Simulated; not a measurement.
WPH5F4: several calculations on one system

**1. Relaxation**

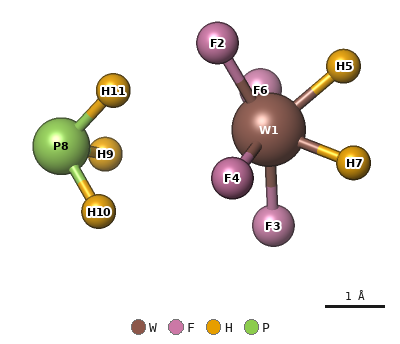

Starting structure of WPH₅F₄. Style: ball-and-stick. Shown at a tilt.

The run was meant to prepare an end point of a later path (reaction) calculation, from a guessed geometry; whether the relaxed structure still is that end point isn't judged here.

All numbers below come from an electronic-structure code, RKS PBE/def2-SVP.

Input
```yaml
crystal:
  periodic: [false, false, false]
  atoms:
    - { symbol: W, position_ang: [0.013116, 0.120609, -0.106332] }
    - { symbol: F, position_ang: [-0.796266, 0.677475, 1.481935] }
    - { symbol: F, position_ang: [1.450273, -0.03579, -1.308271] }
    - { symbol: F, position_ang: [-0.283111, 1.905603, -0.62779] }
    - { symbol: H, position_ang: [-1.237109, -1.010177, -0.029587] }
    - { symbol: F, position_ang: [0.89718, -1.277218, 0.790059] }
    - { symbol: H, position_ang: [-0.853341, -0.134645, -1.530416] }
    - { symbol: P, position_ang: [2.453888, 1.906148, 1.925004] }
    - { symbol: H, position_ang: [2.95956, 0.61106, 1.552484] }
    - { symbol: H, position_ang: [2.294019, 2.335486, 0.560955] }
    - { symbol: H, position_ang: [1.100891, 1.460049, 2.048158] }
basis:
  gaussian: { orbitals: def2-SVP }
hamiltonian:
  xc: pbe
relax:
  f_tol: 0.03
  max_steps: 50
```

Launched with:
```bash
dft run input.yaml --threads 4 --pin off --max-ram 5120MiB --backend cpu --events-out ev --progress --plain --runs-dir out
```

### What does the optimiser find from here?

H11 moves most after the best rigid fit: 0.60 Å. By element the largest moves are H 0.60 Å, P 0.25 Å, F 0.14 Å, W 0.10 Å. Among the contacts that change: W1–H11 2.760 → 3.445 Å, W1–F2 1.868 → 1.880 Å, P8–H11 1.430 → 1.440 Å. After 9 accepted moves (11 points after the start) the energy has fallen by 0.072 eV. Largest force component: 0.48 eV/Å at the start, 0.014 eV/Å at the end. The line search rejected the trial steps at points 4, 7 of the run, counted from 0. The forces were under the threshold at step 6 (counted from 0), but the run went on from there. Cost: 27 s on 4 threads of Arm Neoverse V1, on a shared host, peak memory 0.2 GiB.

Final geometry:

```xyz
11

W    -0.0381    0.0678   -0.1689
F    -0.8917    0.5851    1.4238
F     1.4241   -0.0315   -1.3438
F    -0.3389    1.8581   -0.6523
H    -1.2641   -1.0936   -0.1235
F     0.8757   -1.3066    0.7300
H    -0.8681   -0.1753   -1.6197
P     2.7025    1.9553    1.9026
H     2.7913    0.5520    1.5895
H     2.2375    2.3133    0.5859
H     1.3690    1.8340    2.4326
```

The end point in the same view:

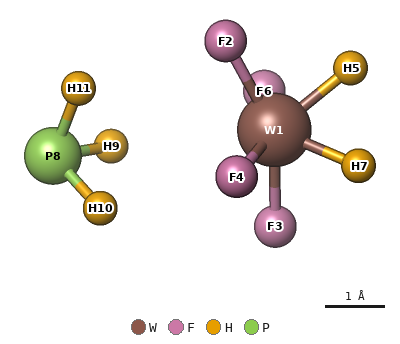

**2. Relaxation**

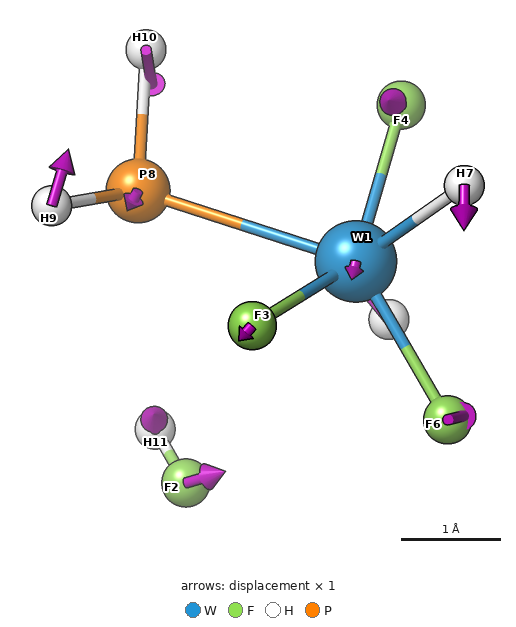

A relaxation of WPH5F4. The starting structure is drawn; purple arrows show the displacements, at their true length. The two geometries are superimposed by the best rigid fit.

Style: ball-and-stick. Shown at a tilt.

The run was meant to prepare an end point of a later path (reaction) calculation, from a guessed geometry; whether the relaxed structure still is that end point isn't judged here.

The calculation used RKS PBE/def2-SVP. Set-up: no spin polarisation; force threshold 0.03 eV/Å; at most 50 steps.

Question: What happened in the run?

Answer: Over 19 accepted moves (23 points after the start) the energy falls by 5.63 kcal/mol. Largest force component: 0.44 eV/Å at the start, 0.013 eV/Å at the end. The line search rejected the trial steps at points 4, 7, 11, 16 of the run, counted from 0. An H atom moves most after the best rigid fit: 0.97 Å. By element the largest moves are H 0.97 Å, F 0.76 Å, P 0.26 Å, W 0.21 Å. Some distances before and after: F–W 3.046 → 2.480 Å, H–P 2.618 → 2.076 Å, H–W 3.218 → 2.698 Å, P–W 2.461 → 2.579 Å. Bond angles that change, for instance: F–W–F 81.1° → 109.3°, H–W–P 88.0° → 64.0°, F–W–F 142.3° → 123.4°.

Limits of the set-up: the start holds two separate molecules, 2.6 Å apart at their closest, whose relative position is a soft coordinate and is computed without a dispersion correction.

**3. Path**

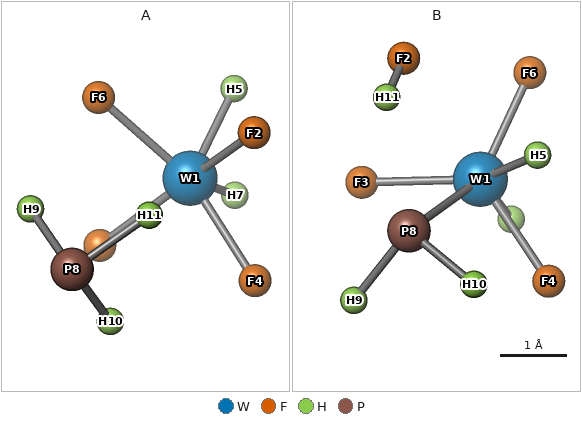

The two relaxed end points of a path for WPH5F4, made up at the start of WH$_{2}$F$_{4}$ and PH3. Style: ball-and-stick. Shown from a free direction.

Theory: RKS PBE/def2-SVP.

Run with 5 movable images; climbing image; force threshold 0.05 eV/Å; iteration limit 60.

Start:
```xyz
11

W    -0.0387    0.0684   -0.1686
F    -0.8912    0.5858    1.4247
F     1.4227   -0.0314   -1.3443
F    -0.3387    1.8590   -0.6513
H    -1.2654   -1.0923   -0.1228
F     0.8747   -1.3068    0.7294
H    -0.8698   -0.1737   -1.6190
P     2.7041    1.9537    1.9019
H     2.7919    0.5505    1.5883
H     2.2386    2.3124    0.5854
H     1.3709    1.8330    2.4326
```

End:
```xyz
11

W     0.2559    0.1125   -0.1897
F     0.4961   -0.6418    2.1605
F     1.8128   -0.9284   -0.0918
F     0.1057    1.6600   -1.2597
H    -0.5650    1.2256    0.8370
F    -1.2161   -0.9394    0.2527
H     0.0109   -0.3974   -1.8134
P     1.7545    1.6838    1.2021
H     2.9513    1.6543    0.4075
H     1.3285    3.0058    0.8666
H     1.0644    0.1237    2.3843
```

Question: What barrier does the band find between them, and by what path?

Answer: The energy climbs by 1.84 eV to image 3 and then falls by 0.48 eV, so the end point sits at +1.36 eV. Breaking: P8–H11 (1.44 → 2.18 at the top → 2.08 Å), W1–F2 (1.88 → 2.71 at the top → 2.48 Å). Forming: F2–H11 (2.77 → 0.96 at the top → 0.98 Å), W1–P8 (3.92 → 2.56 at the top → 2.58 Å). The band converged in 21 iterations. The largest component of the band force went from 10 to 0.04 eV/Å. The climbing image converged on the top of the path. Its vibrational analysis gives one imaginary mode (152i cm⁻¹), as a transition state must have.

Energies of the converged images:

| image | path (Å) | E (eV) |
| --- | --- | --- |
| 0 | 0.00 | 0.000 |
| 1 | 1.40 | 0.163 |
| 2 | 2.80 | 1.367 |
| 3 | 4.20 | 1.843 |
| 4 | 5.38 | 1.573 |
| 5 | 6.56 | 1.481 |
| 6 | 7.73 | 1.360 |

The geometry at the top of the path:

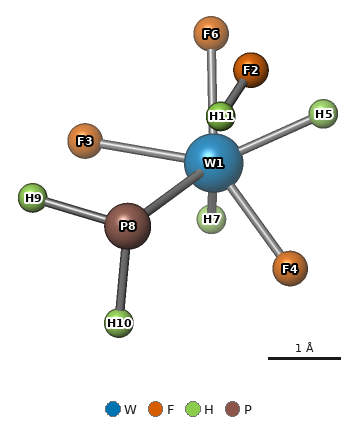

Limits of the set-up: the start holds two separate molecules, 2.8 Å apart at their closest, whose relative position is a soft coordinate and is computed without a dispersion correction.
